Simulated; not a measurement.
**Puckered SnSe monolayer in a perpendicular field**

Aim: how the puckered SnSe monolayer screens a field along its normal, and what the field does to its bands. A positive field points along +c.

Calculated with an electronic-structure code; plane-wave DFT, PBE-D3(BJ), built-in PAW (set soft_1); PAW set soft_1.

## 1. The starting structure

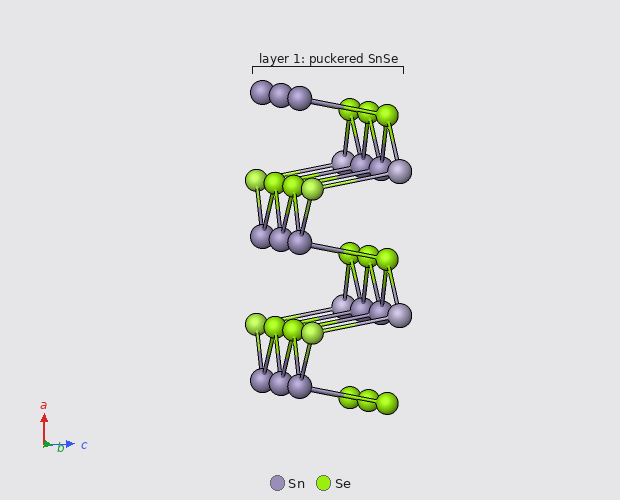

Start, viewed from the side, with the c axis across the page; tin purple, selenium green. 2×2×1 cells are drawn. Some periodic images of atoms are drawn too.

The cell holds 4 atoms: 2 Sn and 2 Se. Its edges and angles: a = 4.400 Å, b = 4.290 Å, c = 36.594 Å, α = 90.0°, β = 90.0°, γ = 90.0°. Vacuum lies along c.

Structure file:

```cif
data_structure
_symmetry_space_group_name_H-M 'P 1'
_symmetry_Int_Tables_number 1
_cell_length_a 4.4000
_cell_length_b 4.2900
_cell_length_c 36.5936
_cell_angle_alpha 90.000
_cell_angle_beta 90.000
_cell_angle_gamma 90.000
_cell_volume 690.74
loop_
_atom_site_label
_atom_site_type_symbol
_atom_site_fract_x
_atom_site_fract_y
_atom_site_fract_z
_atom_site_occupancy
Sn1 Sn 0.06000 0.00000 0.46183 1
Se2 Se 0.44000 0.50000 0.46456 1
Se3 Se 0.94000 0.00000 0.53544 1
Sn4 Sn 0.56000 0.50000 0.53817 1
```

## 2. Relaxing the slab

The starting cell is a guess, so the in-plane lattice and the atoms are relaxed first, with the slab cut off from its images along the normal.

Input file input.yaml:

```yaml
crystal:
  lattice:
    - [4.4, 0.0, 0.0]
    - [0.0, 4.29, 0.0]
    - [0.0, 0.0, 36.5935999985]
  atoms:
    - { symbol: Sn, position: [0.06, 0.0, 0.461829391] }
    - { symbol: Se, position: [0.44, 0.5, 0.4645621092] }
    - { symbol: Se, position: [0.94, 0.0, 0.5354378908] }
    - { symbol: Sn, position: [0.56, 0.5, 0.538170609] }
  periodic: [true, true, false]
kpoints:
  mp_grid: { grid: [8, 8, 1] }
hamiltonian:
  xc: pbe
  dispersion: d3bj
  pseudopotentials: { kind: paw, paw: { folder: soft_1 } }
scf:
  occupations: { method: fermi_dirac, width: 0.05 }
  convergence: { dr2_threshold: 1.0e-09 }
relax:
  f_tol: 0.004
  max_steps: 90
  cell: {}
output:
  write_potential: true
  write_density: true
  volumetric_format: npy
```

Run with:

```
$ dft run input.yaml --threads 2 --pin off --max-ram 3072MiB --backend cpu --events-out ev --progress --plain --runs-dir out
```

Numbers of over 12 decimals in the logs are rounded to 6 here.

Output:

```text
Warning: relax.cell: scf.convergence.dr2_threshold = 1e-9 eV is looser than the 2.44384949048e-10 eV advised for a relaxation that steers and ends on the stress (1e-10 eV for each atom of the cell: 4, times the square of relax.cell.stress_2d_tol = 0.05 N/m over 12.8 Å (the atoms' height at the walk's start and 5 Å past either face), 3.908e-2 GPa, over a crystal's default 0.05). What an SCF threshold leaves in a stress goes as its square root, and in the free energy as the threshold itself, and one threshold admits the most on a small cell: [figures from the program's tests cut] Set scf.convergence.dr2_threshold to 2.44384949048e-10 eV or tighter. [rest of the remark cut]
Engine: dft, aarch64-unknown-linux-gnu
Pseudopotentials: kind: paw
Pseudopotential: Sn, paw, valence charge 14, recommended cutoff 420 eV (normal), soft_1/Sn.paw
Pseudopotential: Se, paw, valence charge 16, recommended cutoff 420 eV (normal), soft_1/Se.paw
Functional definition: PBE
  parameter kappa = 0.804
  parameter beta = 0.066725
  exchange = pbe_x(kappa = kappa, mu = beta*pi^2/3)
  correlation = pbe_c(beta = beta)
Crystal: 4 atoms, lattice volume = 690.741 Å³
Basis set: ecut = 420 eV, 13555 PW (Γ), exchange–correlation on 60×60×500 points (8 copies of the dense FFT grid, shifted against one another)
Bands: 36, of which v1, the nominal top of the filled ones, is band 30 counted from 1 (29 counted from 0)
Symmetry: 4 space group operations
Space group: Pmn21 (ITA 31), of the structure as read, at distance tolerance 8.8e-5 Å
k-points: 25 of 64 (time reversal used)
Non-local potential: Sn, projectors of the file, l = 0: 2, l = 1: 2, l = 2: 2, l = 3: 1
Non-local potential: Se, projectors of the file, l = 0: 2, l = 1: 2, l = 2: 3, l = 3: 1
PAW form: soft (Blöchl's): semilocal exchange-correlation on the pseudo side does not see the compensation charge
PAW one-centre angular grid: Sn, 590 points (default); XC on 64 Gauss nodes
PAW one-centre angular grid: Se, 590 points (default); XC on 64 Gauss nodes
Initial density: superposition of atomic densities (neutral atoms: chi_scale 0, normalization atom)
Initial wavefunctions: pseudopotential atomic-orbital guess
Functional: x = pbe(κ = 0.804, μ = 0.219515), c = pbe(β = 0.066725)
iter 1 solved again at ethr=2.83e-3 eV; its pass at ethr=3.10e-3 eV (dr2=1.70e0 eV) is discarded
SCF iter   1: F=—  HF=-22989.583026 eV  |F-HF|=—  |Δ(HF+E_count)|=         —  Δρ=1.09e-2  dr2=1.71e0  ethr=2.83e-3  ⟨swp⟩=1.4  Hψ=6016  notcnv=0
preconditioner: auto → Resta (q_TF=auto, 1.816 Å⁻¹)  ε∞=1.5  [insulator: Δε(μ)=1.624 eV  Ē_g=8.818 eV  σ=0.050 eV  W_gap=1.00  n_scr=72 (ndim 8)  ℏωp=6.3 eV  f_vac=0.796  D(μ)=0.00/eV (n_scr^D=0)  ε∞_Penn≈1.5  vacuum switching on, ρ_ref=5.6e-3 e/Å³]
SCF iter   2: F=—  HF=-22989.132394 eV  |F-HF|=—  |Δ(HF+E_count)|=   4.51e-1  Δρ=4.55e-3  dr2=1.28e-1  ethr=2.83e-3  ⟨swp⟩=4.2  Hψ=1858  notcnv=0  defer=10
SCF iter   3: F=—  HF=-22989.112669 eV  |F-HF|=—  |Δ(HF+E_count)|=   1.97e-2  Δρ=2.20e-3  dr2=3.19e-2  ethr=2.14e-4  ⟨swp⟩=3.2  Hψ=2172  notcnv=0  defer=31
SCF iter   4: F=—  HF=-22989.114722 eV  |F-HF|=—  |Δ(HF+E_count)|=   2.05e-3  Δρ=8.45e-4  dr2=7.01e-3  ethr=5.32e-5  ⟨swp⟩=3.0  Hψ=1298  notcnv=0  defer=31
SCF iter   5: F=—  HF=-22989.114144 eV  |F-HF|=—  |Δ(HF+E_count)|=   5.78e-4  Δρ=1.81e-4  dr2=2.97e-4  ethr=1.17e-5  ⟨swp⟩=3.4  Hψ=1624  notcnv=0  defer=31
SCF iter   6: F=—  HF=-22989.114177 eV  |F-HF|=—  |Δ(HF+E_count)|=   3.30e-5  Δρ=5.73e-5  dr2=1.49e-5  ethr=4.95e-7  ⟨swp⟩=3.0  Hψ=1762  notcnv=0  defer=31
SCF iter   7: F=—  HF=-22989.114204 eV  |F-HF|=—  |Δ(HF+E_count)|=   2.68e-5  Δρ=1.08e-5  dr2=8.02e-7  ethr=2.49e-8  ⟨swp⟩=3.2  Hψ=1477  notcnv=0  defer=31
SCF iter   8: F=—  HF=-22989.114162 eV  |F-HF|=—  |Δ(HF+E_count)|=   4.25e-5  Δρ=2.32e-6  dr2=2.59e-8  ethr=1.34e-9  ⟨swp⟩=3.2  Hψ=1682  notcnv=0  defer=30
SCF iter   9: F=—  HF=-22989.114162 eV  |F-HF|=—  |Δ(HF+E_count)|=   4.93e-8  Δρ=4.75e-7  dr2=1.61e-9  ethr=4.31e-11  ⟨swp⟩=3.0  Hψ=1790  notcnv=0  defer=30
SCF iter  10: F=-22989.114162 eV  HF=-22989.114162 eV  |F-HF|=5.24e-10  |Δ(HF+E_count)|=  5.57e-10  Δρ=1.38e-7  dr2=1.65e-10  ethr=1.67e-12  ⟨swp⟩=11.6  Hψ=6321  notcnv=0
SCF 1 converged in 10 iterations: F = -22989.114162 eV  dr2 = 1.65e-10
  greatest PAW one-centre occupation: 1.000 electrons in one spin orbital (limit 2), on the Se atom at site 2 (counted from 0), in its partial waves of l = 2
relax step   1: F+E_penalty+E_count = -22989.11416163 eV  Δ(F+E_penalty+E_count) = +0.000e0 eV  max|allowed force component| = 7.008e-1 eV/Å  Δτ_max = 0.0000 Å  P = +2.209 N/m  Ω = 690.741 Å³  fix = [c, alpha, beta]  reactions: c +0.000 N/m  (10 SCF iters, accepted)
Crystal: 4 atoms, lattice volume = 695.726 Å³
Basis set: ecut = 420 eV, 13639 PW (Γ), exchange–correlation on 60×60×500 points (8 copies of the dense FFT grid, shifted against one another)
Initial density: handed on by an earlier stage of this run
Initial wavefunctions: those handed on with the density
iter 1 solved again at ethr=2.55e-4 eV; its pass at ethr=3.10e-3 eV (dr2=1.53e-1 eV) is discarded
SCF iter   1: F=—  HF=-22989.252159 eV  |F-HF|=—  |Δ(HF+E_count)|=         —  Δρ=3.52e-3  dr2=1.58e-1  ethr=2.55e-4  ⟨swp⟩=2.4  Hψ=5456  notcnv=0
preconditioner: auto → Resta (q_TF=auto, 1.813 Å⁻¹)  ε∞=1.6  [insulator: Δε(μ)=1.247 eV  Ē_g=8.114 eV  σ=0.050 eV  W_gap=1.00  n_scr=72 (ndim 8)  ℏωp=6.3 eV  f_vac=0.800  D(μ)=0.00/eV (n_scr^D=0)  ε∞_Penn≈1.6  vacuum switching on, ρ_ref=4.8e-3 e/Å³]
SCF iter   2: F=—  HF=-22989.220970 eV  |F-HF|=—  |Δ(HF+E_count)|=   3.12e-2  Δρ=1.95e-3  dr2=2.64e-2  ethr=2.55e-4  ⟨swp⟩=4.6  Hψ=1873  notcnv=0
SCF iter   3: F=—  HF=-22989.219453 eV  |F-HF|=—  |Δ(HF+E_count)|=   1.52e-3  Δρ=8.44e-4  dr2=5.55e-3  ethr=4.40e-5  ⟨swp⟩=3.6  Hψ=1960  notcnv=0
SCF iter   4: F=—  HF=-22989.219609 eV  |F-HF|=—  |Δ(HF+E_count)|=   1.57e-4  Δρ=1.86e-4  dr2=2.63e-4  ethr=9.25e-6  ⟨swp⟩=2.5  Hψ=1395  notcnv=0
SCF iter   5: F=—  HF=-22989.219672 eV  |F-HF|=—  |Δ(HF+E_count)|=   6.23e-5  Δρ=5.62e-5  dr2=1.69e-5  ethr=4.39e-7  ⟨swp⟩=3.0  Hψ=1530  notcnv=0
SCF iter   6: F=—  HF=-22989.219685 eV  |F-HF|=—  |Δ(HF+E_count)|=   1.31e-5  Δρ=1.83e-5  dr2=2.41e-6  ethr=2.82e-8  ⟨swp⟩=3.5  Hψ=1872  notcnv=0
SCF iter   7: F=—  HF=-22989.219640 eV  |F-HF|=—  |Δ(HF+E_count)|=   4.43e-5  Δρ=4.33e-6  dr2=1.39e-7  ethr=4.02e-9  ⟨swp⟩=2.7  Hψ=1720  notcnv=0
SCF iter   8: F=—  HF=-22989.219640 eV  |F-HF|=—  |Δ(HF+E_count)|=   6.07e-8  Δρ=1.30e-6  dr2=8.69e-9  ethr=2.32e-10  ⟨swp⟩=3.7  Hψ=2066  notcnv=0
[...]
SCF 3 converged in 8 iterations: F = -22989.268645 eV  dr2 = 4.54e-10
  Residual-converged pass: ⟨swp⟩=1.1  Hψ=1002  notcnv=0  max |occ|·‖R‖ = 7.1e-9 eV (tolerance 1.0e-8 eV)  dr2=4.54e-10  dr2_onsite=9.23e-11  max |Δocc| = 1.8e-15
  greatest PAW one-centre occupation: 1.000 electrons in one spin orbital (limit 2), on the Se atom at site 1 (counted from 0), in its partial waves of l = 2
relax step   3: F+E_penalty+E_count = -22989.26864468 eV  Δ(F+E_penalty+E_count) = -4.900e-2 eV  max|allowed force component| = 4.165e-2 eV/Å  Δτ_max = 0.0930 Å  P = +0.155 N/m  Ω = 696.399 Å³  energy of the carried Pulay correction = -7.060e-5 eV  fix = [c, alpha, beta]  reactions: c +0.000 N/m  (8 SCF iters, accepted)
[...]
relax step   4: F+E_penalty+E_count = -22989.27110135 eV  Δ(F+E_penalty+E_count) = -2.457e-3 eV  max|allowed force component| = 2.209e-2 eV/Å  Δτ_max = 0.0199 Å  P = +0.102 N/m  Ω = 700.293 Å³  energy of the carried Pulay correction = -1.189e-4 eV  fix = [c, alpha, beta]  reactions: c +0.000 N/m  (7 SCF iters, accepted)
[...]
relax step   5: F+E_penalty+E_count = -22989.27232937 eV  Δ(F+E_penalty+E_count) = -1.228e-3 eV  max|allowed force component| = 5.677e-3 eV/Å  Δτ_max = 0.0095 Å  P = +0.011 N/m  Ω = 702.936 Å³  energy of the carried Pulay correction = -1.515e-4 eV  fix = [c, alpha, beta]  reactions: c +0.000 N/m  (7 SCF iters, accepted)
[...]
relax step   6: F+E_penalty+E_count = -22989.27256542 eV  Δ(F+E_penalty+E_count) = -2.361e-4 eV  max|allowed force component| = 1.912e-3 eV/Å  Δτ_max = 0.0043 Å  P = +0.017 N/m  Ω = 703.181 Å³  energy of the carried Pulay correction = -1.545e-4 eV  fix = [c, alpha, beta]  reactions: c +0.000 N/m  (7 SCF iters, accepted)
Basis set: ecut = 420 eV, 13775 PW (Γ), exchange–correlation on 64×60×500 points (8 copies of the dense FFT grid, shifted against one another)
Initial wavefunctions: pseudopotential atomic-orbital guess (no wavefunctions were taken with the density)
iter 1 solved again at ethr=9.25e-7 eV; its pass at ethr=3.10e-3 eV (dr2=5.55e-4 eV) is discarded
SCF iter   1: F=—  HF=-22989.260909 eV  |F-HF|=—  |Δ(HF+E_count)|=         —  Δρ=1.63e-4  dr2=4.67e-6  ethr=9.25e-7  ⟨swp⟩=6.0  Hψ=7926  notcnv=0
preconditioner: auto → Resta (q_TF=auto, 1.810 Å⁻¹)  ε∞=1.6  [insulator: Δε(μ)=1.244 eV  Ē_g=8.233 eV  σ=0.050 eV  W_gap=1.00  n_scr=72 (ndim 8)  ℏωp=6.3 eV  f_vac=0.805  D(μ)=0.00/eV (n_scr^D=0)  ε∞_Penn≈1.6  vacuum switching on, ρ_ref=4.9e-3 e/Å³]
SCF iter   2: F=—  HF=-22989.268576 eV  |F-HF|=—  |Δ(HF+E_count)|=   7.67e-3  Δρ=8.14e-5  dr2=1.12e-6  ethr=7.79e-9  ⟨swp⟩=4.2  Hψ=1796  notcnv=0
SCF iter   3: F=—  HF=-22989.272413 eV  |F-HF|=—  |Δ(HF+E_count)|=   3.84e-3  Δρ=1.43e-5  dr2=2.32e-7  ethr=1.87e-9  ⟨swp⟩=3.2  Hψ=1382  notcnv=0
SCF iter   4: F=—  HF=-22989.272672 eV  |F-HF|=—  |Δ(HF+E_count)|=   2.60e-4  Δρ=3.39e-6  dr2=1.63e-8  ethr=3.87e-10  ⟨swp⟩=3.9  Hψ=1777  notcnv=0
iter 5 met the thresholds in force, and the SCF goes on: an eigenvalue changes by 16.13 meV, over its tolerance of 1.09 meV (output.eigenvalues, Limitations)
SCF iter   5: F=-22989.272707 eV  HF=-22989.272705 eV  |F-HF|=2.53e-6  |Δ(HF+E_count)|=   3.22e-5  Δρ=5.89e-7  dr2=8.37e-10  ethr=1.67e-12  ⟨swp⟩=16.4  Hψ=8099  notcnv=0
iter 6 met the thresholds in force, and the SCF goes on: an eigenvalue changes by 4.08 meV, over its tolerance of 1.06 meV (output.eigenvalues, Limitations)
SCF iter   6: F=-22989.272707 eV  HF=-22989.272707 eV  |F-HF|=1.90e-7  |Δ(HF+E_count)|=   2.35e-6  Δρ=1.48e-7  dr2=2.20e-10  ethr=1.40e-12  ⟨swp⟩=8.3  Hψ=5651  notcnv=0
Mixer restart at iter 6: flushing history
SCF iter   7: F=-22989.272707 eV  HF=-22989.272707 eV  |F-HF|=7.46e-10  |Δ(HF+E_count)|=   1.90e-7  Δρ=2.16e-7  dr2=9.60e-10  ethr=1.00e-12  ⟨swp⟩=9.3  Hψ=5826  notcnv=0
SCF 7 converged in 7 iterations: F = -22989.272707 eV  dr2 = 9.60e-10
relax step   7: F+E_penalty+E_count = -22989.27270717 eV  Δ(F+E_penalty+E_count) = -1.417e-4 eV  max|allowed force component| = 1.861e-3 eV/Å  Δτ_max = 0.0000 Å  P = +0.016 N/m  Ω = 703.181 Å³  fix = [c, alpha, beta]  reactions: c +0.000 N/m  stress off target by 3.03e-2 N/m on what of the cell is left free  SCF on the basis re-selected at this cell (its energy is not comparable with the rows above)  (7 SCF iters)
basis re-selected at this cell: Δ(F+E_penalty+E_count) = -1.417e-4 eV, ΔP = -0.001 N/m vs the last step (what re-selecting the basis moved, of the pressure what is left beyond the Pulay correction that the steps carried, after the strain that the cell walked since its last selection, with what the two solves' SCF thresholds leave and, on support functions, any second-order correction that the steps lacked; it is no measure of the basis error at this ecutwfc). The dense FFT grid was sized anew with the basis: this SCF ran on 32×30×250 points, the steps before it on 30×30×250, so part of this shift can come from that change (see relax.cell in the input reference). [rest of the remark cut]
SCF converged after 7 iterations
an eigenvalue changed by more than its tolerance at an iteration that met the thresholds in force, so the SCF went on 2 times, its first undamped step at iteration 6: the last check found none over its tolerance
Free energy (F): -22989.272707 eV
Harris-Foulkes:  -22989.272707 eV  (|F-HF|=7.46e-10)
Internal energy: -22989.272707 eV  (E = F + TS)
E sigma→0 (E₀):  -22989.272707 eV
Entropy (-TS):   -0.000000 eV (-0.000 meV/atom)
Fermi energy:    -3.903862 eV
--- Per-component energies (eV) ---
  E_band       = -1734.068370
  E_kinetic    = 551.763418
  E_local      = -134896.728743  (includes V_loc(G=0)·N_el)
  E_nonlocal   = -418.309866
  E_hartree    = 67193.799011
  E_xc         = -420.429245
  E_vxc        = -338.643969  (∫ρ·V_xc dr)
  E_paw        = -12996.538563  (= ΣΔE_a)
  E_vpaw       = -1019.751185  (= ΣTr[D̂ρ^β])
  E_aug_tail   = -0.000145  (compensation charges beyond the density's cutoff)
  E_ewald      = 57998.118813
  E_disp       = -0.947385  (pairwise vdW)
  E_smearing   = -0.000000  (= −TS)
  E_closure    = -0.000000  (closes the sum)
  Σ components = -22989.272707   (vs F -22989.272707, Δ=0.00e0)
--- Forces (eV/Å), atoms counted from 1 ---
  atom   1  Sn    -0.00186083    -0.00000000    -0.00119776
  atom   2  Se     0.00186106     0.00000000     0.00166552
  atom   3  Se     0.00186106     0.00000000    -0.00166552
  atom   4  Sn    -0.00186083    -0.00000000     0.00119776
  max |Σ_I F_I| component: 4.55e-7 eV/Å
--- 2D stress c σ (N/m, compression-positive) ---
        0.030333      -0.000000       0.000000
       -0.000000       0.002126       0.000000
        0.000000       0.000000       0.000000
  P = ½ c Tr σ = 0.0162 N/m
--- Band table (eV; the first three rows and the last of 25) ---
  k-point 0: bands = [... 26 lower, -7.3111, -6.1189, -6.1105, -4.8107, -2.9551, -1.3298, -0.8948, -0.5850, ... 2 higher]
  k-point 1: bands = [... 26 lower, -7.1636, -6.1411, -5.8153, -4.8816, -2.8733, -1.2728, -1.0580, -0.9982, ... 2 higher]
  k-point 2: bands = [... 26 lower, -6.8256, -6.0388, -5.3060, -5.1094, -2.6009, -2.4068, -1.6910, -1.1679, ... 2 higher]
  k-point 24: bands = [... 26 lower, -7.5933, -7.5933, -6.0050, -6.0050, -1.2323, -1.2323, 0.1319, 0.1319, ... 2 higher]
  the weakly bound empty levels are not read free of the cell's end (no_gap_told)
--- Relaxed structure (6 steps of the walk, 6 accepted, 1 SCFs on fresh bases) ---
  F+E_penalty+E_count = -22989.27270717 eV   max|allowed force component| = 1.861e-3 eV/Å   (the final SCF, on the basis selected at the relaxed cell)
  cell:  # Å, volume = 703.1811 Å³
    - [4.503597, 0.0, 0.0]
    - [0.0, 4.266802, 0.0]
    - [0.0, 0.0, 36.5935999985]
  atoms:
    - { symbol: Sn, position: [0.038314, 0.0, 0.460858] }
    - { symbol: Se, position: [0.461686, 0.500000, 0.465267] }
    - { symbol: Se, position: [0.961686, 0.0, 0.534733] }
    - { symbol: Sn, position: [0.538314, 0.500000, 0.539142] }
```

The job ended after 3.5 min (2 threads of Arm Neoverse V1, shared host; peak memory 1 GiB; 6.9 min of CPU time).

Step by step:

```csv
step,energy less that of the first step (eV),largest force component (eV/Å),volume (Å³)
1,0.0000,0.7008,690.74
2,-0.1055,0.4565,695.73
3,-0.1545,0.0416,696.40
4,-0.1569,0.0221,700.29
5,-0.1582,0.0057,702.94
6,-0.1584,0.0019,703.18
7*,-0.1585,0.0019,703.18
```

Relaxation steps marked * repeat the geometry before them on a plane-wave basis chosen anew for their cell, so energy and pressure can jump there.

Forces are held to the 4 operations that the run works with; a distortion that breaks them can't arise in this run.

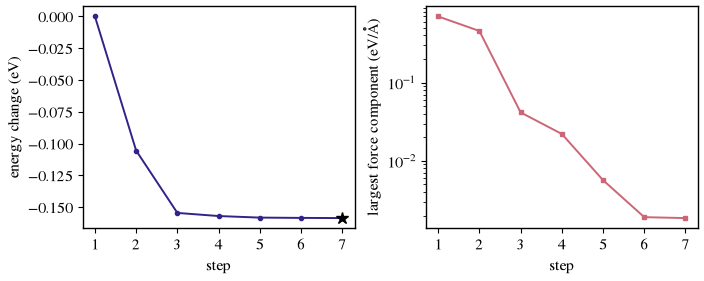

Energy and largest force along the relaxation. Stars mark steps on a basis chosen anew.

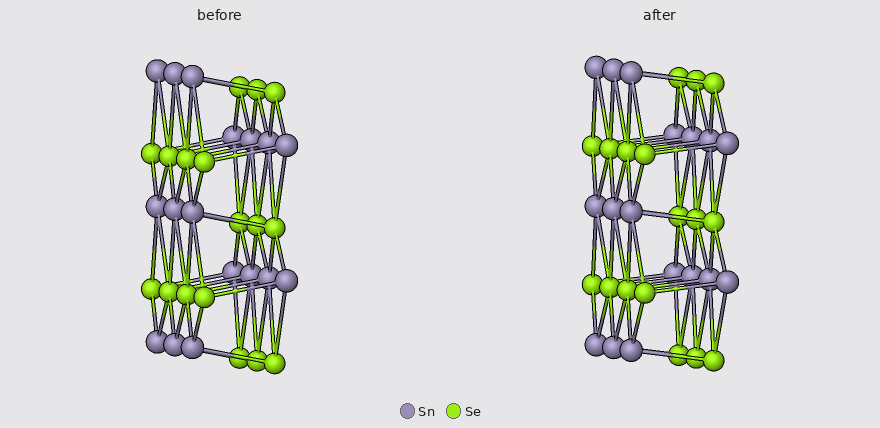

The structure before and after the relaxation, drawn at the same scale.

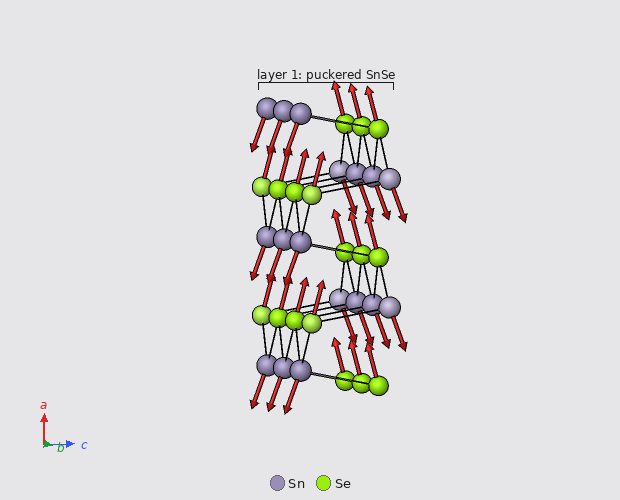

Displacements in the relaxation, exaggerated, measured against the changing cell; the longest in the cell stands for 0.10 Å. 2×2×1 cells are drawn. Some periodic images of atoms are drawn too.

```csv
cell as run,before,after,change
a (Å),4.400,4.504,+2.4 %
b (Å),4.290,4.267,-0.5 %
```

The atoms that moved most (Å, along periodic axes as changes of fractional coordinates times the final cell, across vacuum about the mean position):

```csv
atom,dx,dy,dz,length
Sn4,-0.098,0.000,0.036,0.104
Sn1,-0.098,0.000,-0.036,0.104
Se3,0.098,0.000,-0.026,0.101
Se2,0.098,0.000,0.026,0.101
```

The relaxed structure:

```xyz
4
Lattice="4.5036 0.0000 0.0000 0.0000 4.2668 0.0000 0.0000 0.0000 36.5936" Properties=species:S:1:pos:R:3
Sn    0.1726    0.0000   16.8644
Se    2.0792    2.1334   17.0258
Se    4.3310    0.0000   19.5678
Sn    2.4243    2.1334   19.7292
```

The lattice constant a goes from 4.400 to 4.504 Å.

(Continued in part 2 of 2.)

[Logs are printed without paths, hosts, clocks, repeated set-up lines and the standing remarks that a program may print on its own settings, such as how far it seeks lower states.]

[Hosts, paths, dates, database ids (printed as entryN), source tags and the programs' standing remarks are cut or masked in the printed files.]

[Maps of the electrostatic potential energy from the program leave out the sawtooth potential of an applied field or a dipole correction, so their vacuum need not be flat; planar profiles and work functions include it.]
